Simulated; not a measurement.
**C$_{4}$H$_{10}$FGa: a changed input and its effect**

System: C$_{4}$H$_{10}$FGa, SMILES C[CH2][Ga]([F])[CH2]C.
Method of the first run: RKS SPW92 (LDA)/def2-TZVPP.

The geometry comes from this level: PBE0-D4/def2-TZVP. Text and figures count atoms from 1; the logs count them from 0 in places.

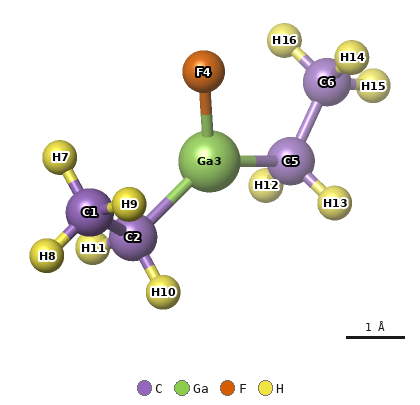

Figure 1. The structure (ball-and-stick view, seen at a tilt; atoms are numbered from 1 in the order of the input). Sticks mark near contacts. Bond lengths as drawn: C–C 1.52 Å, C–Ga 1.97 Å, C–H 1.09 to 1.10 Å and F–Ga 1.78 Å.

### The input, the first run
```yaml
crystal:
  periodic: [false, false, false]
  atoms:
    - {symbol: C, position_ang: [-1.300378, 2.140426, -1.567080]}
    - {symbol: C, position_ang: [-1.538207, 1.036985, -0.542410]}
    - {symbol: Ga, position_ang: [0.071459, 0.019951, -0.050193]}
    - {symbol: F, position_ang: [1.466388, 0.419384, -1.078627]}
    - {symbol: C, position_ang: [0.506113, -1.332627, 1.309602]}
    - {symbol: C, position_ang: [1.876660, -1.979295, 1.142670]}
    - {symbol: H, position_ang: [-0.864041, 1.747353, -2.487264]}
    - {symbol: H, position_ang: [-2.232698, 2.648919, -1.830154]}
    - {symbol: H, position_ang: [-0.608057, 2.896828, -1.191250]}
    - {symbol: H, position_ang: [-1.976867, 1.438891, 0.377472]}
    - {symbol: H, position_ang: [-2.270834, 0.311165, -0.914984]}
    - {symbol: H, position_ang: [-0.290109, -2.085018, 1.303081]}
    - {symbol: H, position_ang: [0.425054, -0.839084, 2.285444]}
    - {symbol: H, position_ang: [2.675543, -1.235374, 1.148519]}
    - {symbol: H, position_ang: [2.080856, -2.695160, 1.944429]}
    - {symbol: H, position_ang: [1.956222, -2.515841, 0.194744]}
basis:
  gaussian: {orbitals: def2-TZVPP}
hamiltonian: {xc: lda}
output: {orbitals: {seedname: orbitals}}
```

Launched with:
```bash
dft run in.yaml --threads 4 --pin off --events-out ev --progress --plain --max-ram 11315MiB
```

Hardware: 4 threads of Arm Neoverse V2, 23 GiB of memory available, shared host.

### Output (the first run)
```
Functional definition: SPW92
  exchange = slater_x
  correlation = pw_c
1834 factors; their error is unknown
mean field evaluation 1: about -59239.9655 eV, gradient 1.2e2 eV
mean field evaluation 2: about -59148.0374 eV, gradient 2.2e2 eV
mean field evaluation 4: about -59269.2638 eV, gradient 1.4e1 eV
mean field evaluation 8: about -59269.6197 eV, gradient 8.3e-2 eV
mean field evaluation 16: about -59269.5716 eV, gradient 3.4e-4 eV
mean field -59269.57164175 eV, -2178.1165834759 hartree, gradient 6.1e-5 eV, S^2 0.000000; 0 other end points of the search recorded, 0 dependent functions left out
reference -59269.57169198 eV, -2178.1165853215 hartree; 37, 37 occupied and 306, 306 virtual orbitals, 1834 factors
Total energy: -59269.57169198 eV, -2178.1165853215 hartree
```

The input of the second run differs as follows (lines with − go, lines with + come):
```diff
-hamiltonian: {xc: lda}
+hamiltonian: {xc: hse06, dispersion: d4}
```

Predict how the results change.

The total energies belong to different models, so their difference says nothing on which is more stable or more accurate. The HOMO goes from −6.29 to −6.96 eV. The LUMO goes from −1.66 to −0.93 eV. On the same kind of shared host the second run took about 3.3 times as long.

### Output (the second run)
```
Functional definition: HSE06
  parameter a = 0.25
  parameter omega = 0.11/bohr
  exchange = pbe_x - a*pbe_x_sr(omega) + a*exact_x_sr(omega)
  correlation = pbe_c
1879 factors; their error is unknown
141 factors; integrals over basis functions are off by at most 3.0e-7 eV
mean field evaluation 1: about -59376.5327 eV, gradient 9.4e1 eV
mean field evaluation 2: about -59358.3808 eV, gradient 1.3e2 eV
mean field evaluation 4: about -59394.9795 eV, gradient 8.9e0 eV
mean field evaluation 8: about -59395.2879 eV, gradient 5.9e-1 eV
mean field evaluation 16: about -59395.2884 eV, gradient 5.0e-5 eV
mean field -59395.28838080 eV, -2182.7365884218 hartree, gradient 5.0e-5 eV, S^2 0.000000; 0 other end points of the search recorded, 0 dependent functions left out
reference -59395.28843424 eV, -2182.7365903858 hartree; 37, 37 occupied and 306, 306 virtual orbitals, 1879 factors
Total energy: -59395.53583046 eV, -2182.7456820293 hartree
```

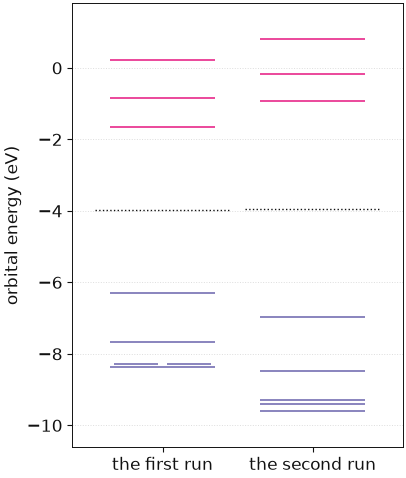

Figure 2. The five highest filled and three lowest empty orbital energies of the two runs; the dotted lines part filled from empty levels. The HOMO–LUMO gap is 4.63 eV in the first run and 6.03 eV in the second run.

### The two runs side by side

```tsv
quantity	the first run	the second run
outcome	converged	converged
total energy (hartree)	−2178.116585	−2182.745682
HOMO (eV)	−6.29	−6.96
LUMO (eV)	−1.66	−0.93
basis functions	343	343
wall time (shared host)	2.5 s	8 s
```
